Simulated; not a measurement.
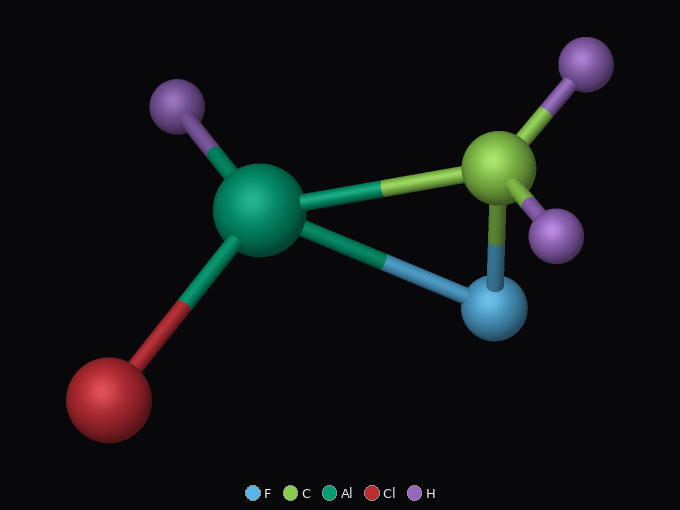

Computed geometry: PBE0-D4/def2-TZVP optimisation. No frequency run is at hand to confirm it as a minimum. Level of theory: RKS PBE0-D4/def2-TZVPP.

### What is the HOMO–LUMO gap?

7.67 eV.

### Give the HOMO energy (Kohn–Sham orbital) at this level.

−8.31 eV.

### Give the dispersion correction at this level.

−10.4 kJ/mol.

Time and hardware: the PBE0-D4/def2-TZVPP run behind this (7 atoms in its input) took 2.9 s of wall time on 2 threads of Arm Neoverse V2. The host was shared, so the time is rough. The program was a development build.
